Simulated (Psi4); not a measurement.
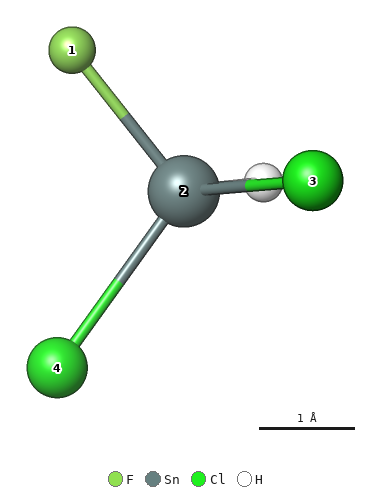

Figure 1. The structure (ball-and-stick view, seen at a tilt; atoms are numbered from 1 in the order of the input). Sticks mark near contacts. Bond lengths as drawn: Cl–Sn 2.29 Å, F–Sn 1.90 Å and H–Sn 1.69 Å.

**Single-point calculation of SnHCl2F**

The run: single-point calculation of SnHCl2F. Method and program: B3LYP/def2-TZVP, RKS (Psi4 1.11).

The run did not end well. The geometry comes from this level: PBE0-D4/def2-TZVP.

### Log
```
Psi4 1.11 release

   => Loading Basis Set <=

    Name: DEF2-TZVP
    Role: ORBITAL
    Keyword: BASIS

    !!!  WARNING: ECP capability is in beta. Please check occupations closely.  !!!

         ---------------------------------------------------------
                                   SCF
                              RKS Reference
                        1 Threads,   1525 MiB Core
         ---------------------------------------------------------

  ==> Geometry <==

    Molecular point group: c1
    Full point group: C1

    Geometry (in Angstrom), charge = 0, multiplicity = 1:

       Center              X                  Y                   Z               Mass
    ------------   -----------------  -----------------  -----------------  -----------------
         F            0.345133211619    -0.220999238598     1.931138491821    18.998403162730
         SN           0.285933211619     0.248500761402     0.089938491821   119.902201630000
         CL           0.658333211619    -1.703699238598    -1.052261508179    34.968852682000
         CL          -1.867766788381     0.930100761402    -0.299061508179    34.968852682000
         H            1.440233211619     1.443400761402    -0.216461508179     1.007825032230

  Running in c1 symmetry.

  Rotational constants: A =      0.10253  B =      0.06104  C =      0.04510 [cm^-1]
  Rotational constants: A =   3073.65903  B =   1829.79128  C =   1352.06164 [MHz]
  Nuclear repulsion =  331.119979334287336

  Charge       = 0
  Multiplicity = 1
  Electrons    = 66
  Nalpha       = 33
  Nbeta        = 33

  ==> Algorithm <==

  SCF Algorithm Type is DF.
  DIIS disabled.
  MOM disabled.
  Fractional occupation disabled.
  Guess Type is SAD.
  Energy threshold   = 1.00e-06
  Density threshold  = 1.00e-06
  Integral threshold = 1.00e-12

  ==> Primary Basis <==

  Basis Set: DEF2-TZVP
    Blend: DEF2-TZVP
    Number of shells: 57
    Number of basis functions: 161
    Number of Cartesian functions: 185
    Spherical Harmonics?: true
    Max angular momentum: 3

  Core potential: DEF2-TZVP
    Number of shells: 4
    Number of ECP primitives: 18
    Number of ECP core electrons: 28
    Max angular momentum: 3

  ==> DFT Potential <==

   => LibXC <=

    Version 7.1.2

   => Composite Functional: B3LYP <=

    B3LYP Hyb-GGA Exchange-Correlation Functional

    Deriv               =              1
    GGA                 =           TRUE
    Meta                =          FALSE

    Exchange Hybrid     =           TRUE
    MP2 Hybrid          =          FALSE

   => Exchange Functionals <=

    0.0800   Slater exchange
    0.7200         Becke 88

   => Exact (HF) Exchange <=

    0.2000               HF

   => Correlation Functionals <=

    0.1900   Vosko, Wilk & Nusair (VWN5_RPA)
    0.8100   Lee, Yang & Parr

   => LibXC Density Thresholds  <==

    XC_HYB_GGA_XC_B3LYP:  1.00E-15

   => Molecular Quadrature <=

    Radial Scheme          =       TREUTLER
    Pruning Scheme         =           NONE
    Nuclear Scheme         =       TREUTLER

    Blocking Scheme        =         OCTREE
    BS radius alpha        =              1
    Pruning alpha          =              1
    Radial Points          =             75
    Spherical Points       =            302
    Total Points           =         108406
    Total Blocks           =            914
    Max Points             =            256
    Max Functions          =            149
    Weights Tolerance      =       1.00E-15

   => Loading Basis Set <=

    Name: (DEF2-TZVP AUX)
    Role: JKFIT
    Keyword: DF_BASIS_SCF

  ==> Integral Setup <==

  DFHelper Memory: AOs need 0.112 GiB; user supplied 0.782 GiB.
  SCF_SUBTYPE=INCORE selected. In-core MEM_DF algorithm will be used.
  Using in-core AOs.

  ==> MemDFJK: Density-Fitted J/K Matrices <==

    J tasked:                   Yes
    K tasked:                   Yes
    wK tasked:                   No
    Memory [MiB]:               800
    Algorithm:                 Core
    Schwarz Cutoff:           1E-12
    Mask sparsity (%):       5.8717
    Fitting Condition:        1E-10

   => Auxiliary Basis Set <=

  Basis Set: (DEF2-TZVP AUX)
    Blend: DEF2-UNIVERSAL-JKFIT
    Number of shells: 153
    Number of basis functions: 569
    Number of Cartesian functions: 732
    Spherical Harmonics?: true
    Max angular momentum: 5

  Cached 100.0% of DFT collocation blocks in 0.335 [GiB].

  Minimum eigenvalue in the overlap matrix is 3.8678962760E-03.
  Reciprocal condition number of the overlap matrix is 8.8509943972E-04.
    Using symmetric orthogonalization.

  ==> Pre-Iterations <==

  SCF Guess: Superposition of Atomic Densities via on-the-fly atomic UHF (no occupation information).

 WARNING: Atomic UHF is not converging! Try casting from a smaller basis or call Rob at CCMST.
   -------------------------
    Irrep   Nso     Nmo
   -------------------------
     A        161     161
   -------------------------
    Total     161     161
   -------------------------

  ==> Iterations <==

                           Total Energy        Delta E     RMS |[F,P]|

   @DF-RKS iter SAD: -1234.05594784709456   -1.23406e+03   0.00000e+00
   @DF-RKS iter   1: -1235.18119626700354   -1.12525e+00   5.17880e-03
   @DF-RKS iter   2: -1234.98911649962702    1.92080e-01   7.01859e-03
   @DF-RKS iter   3: -1234.52853898988519    4.60578e-01   1.02425e-02
   @DF-RKS iter   4: -1224.46608177166286    1.00625e+01   2.13743e-02
   @DF-RKS iter   5: -1126.61370454334087    9.78524e+01   9.56844e-02
   @DF-RKS iter   6: -1072.85289138202279    5.37608e+01   8.89238e-02
   @DF-RKS iter   7:  -709.76806511065683    3.63085e+02   1.09520e-01
   @DF-RKS iter   8:  -789.95608810533258   -8.01880e+01   1.89707e-01
   @DF-RKS iter   9:  -720.70538377748790    6.92507e+01   9.35300e-02
[... 61 lines of further cycles ...]
   @DF-RKS iter  71:  -721.16470300679862    7.04105e+01   9.30042e-02
   @DF-RKS iter  72:  -791.57524765232154   -7.04105e+01   1.88351e-01
   @DF-RKS iter  73:  -721.16470300679737    7.04105e+01   9.30042e-02
   @DF-RKS iter  74:  -791.57524765231983   -7.04105e+01   1.88351e-01
   @DF-RKS iter  75:  -721.16470300679691    7.04105e+01   9.30042e-02
   @DF-RKS iter  76:  -791.57524765232040   -7.04105e+01   1.88351e-01
   @DF-RKS iter  77:  -721.16470300679862    7.04105e+01   9.30042e-02
   @DF-RKS iter  78:  -791.57524765231778   -7.04105e+01   1.88351e-01
   @DF-RKS iter  79:  -721.16470300679600    7.04105e+01   9.30042e-02
   @DF-RKS iter  80:  -791.57524765231869   -7.04105e+01   1.88351e-01

PsiException: Could not converge SCF iterations in 80 iterations.

  Failed to converge.

psi4.driver.p4util.exceptions.SCFConvergenceError: Could not converge SCF iterations in 80 iterations.

Printing out the relevant lines from the Psithon --> Python processed input file:
    core.set_global_option("REFERENCE", "rks")
    core.set_global_option("SCF_TYPE", "df")
    core.set_global_option("DIIS", "false")
    core.set_global_option("SCF_INITIAL_ACCELERATOR", "none")
    core.set_global_option("MAXITER", 80)
--> E, wfn = energy('b3lyp', return_wfn=True)

!------------------------------------------------------!
!                                                      !
!  Could not converge SCF iterations in 80 iterations. !
!                                                      !
!------------------------------------------------------!

    Psi4 run time: 0:00:32.65
```

This output came from the following input.

### Input (input.in)
```
memory 1600 MB

molecule geom {
  F      0.182700    -0.375200     1.832200
  Sn     0.123500     0.094300    -0.009000
  Cl     0.495900    -1.857900    -1.151200
  Cl    -2.030200     0.775900    -0.398000
  H      1.277800     1.289200    -0.315400
  symmetry c1
}

set {
  basis                   def2-TZVP
  reference               rks
  scf_type                df
  diis                    false
  scf_initial_accelerator none
  maxiter                 80
}

E, wfn = energy('b3lyp', return_wfn=True)
```

Command:
```bash
psi4 -i input.in -o input.out -n 1
```

### What the run reported

```json
{"quantity": "outcome", "value": "not converged"}
{"quantity": "hardware", "value": "1 thread of Intel Xeon (Sapphire Rapids), 16 GiB of memory available, shared host"}
{"quantity": "wall time", "value": "34 s"}
{"quantity": "peak memory", "value": "0.66 GiB"}
```

### What went wrong

The run did not converge: “Could not converge SCF iterations in 80 iterations.” Its last values are not results.
